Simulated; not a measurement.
# NaS6: the cost of one run

Program: an electronic-structure code. Level of theory: DFT PBE, scalar-relativistic, plane waves, PAW. These are calculated values, not measurements.

## (1) Starting point

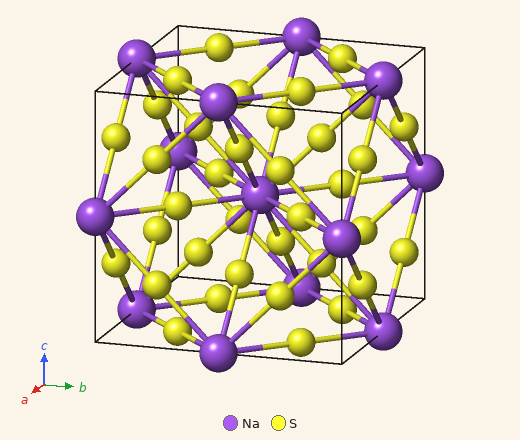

The starting structure, seen slightly off an axis (sodium purple, sulfur yellow). Atoms on the faces are drawn again on the opposite ones. The cell drawn here is the conventional one.

Coordinates:

```
CELL_PARAMETERS angstrom
0.00000 4.42058 4.42058
4.42058 0.00000 4.42058
4.42058 4.42058 0.00000
ATOMIC_POSITIONS crystal
Na 0.50000 0.50000 0.50000
S 0.50000 0.00000 0.00000
S 0.00000 0.50000 0.50000
S 0.00000 0.50000 0.00000
S 0.50000 0.00000 0.50000
S 0.00000 0.00000 0.50000
S 0.50000 0.50000 0.00000
```

The cell is invented: random cell by space group and Wyckoff sites (Fm-3m, No. 225). The dimensions are guesses.

## (2) The guess as it stands, on a coarse mesh

Input file input.yaml:

```yaml
crystal:
  lattice:
    - [0.0, 4.42058286, 4.42058286]
    - [4.42058286, 0.0, 4.42058286]
    - [4.42058286, 4.42058286, 0.0]
  atoms:
    - { symbol: Na, position: [0.5, 0.5, 0.5] }
    - { symbol: S, position: [0.5, 0.0, 0.0] }
    - { symbol: S, position: [0.0, 0.5, 0.5] }
    - { symbol: S, position: [0.0, 0.5, 0.0] }
    - { symbol: S, position: [0.5, 0.0, 0.5] }
    - { symbol: S, position: [0.0, 0.0, 0.5] }
    - { symbol: S, position: [0.5, 0.5, 0.0] }
basis:
  ecutwfc: 420
kpoints:
  mp_grid: { grid: [4, 4, 4] }
hamiltonian:
  xc: pbe
scf:
  occupations: { method: gaussian, width: 0.1 }
  lower_state_search: "off"
output:
  forces: true
  stress: true
  eigenvalues: true
```

Command:

```
> dft run input.yaml --threads 1 --pin off --max-ram 2048MiB --backend cpu --events-out ev --progress --plain --runs-dir out
```

Q: Estimate wall time and peak memory on 1 thread of Arm Neoverse V1, shared host.

About 2.7 s, with a peak of 0.38 GiB.
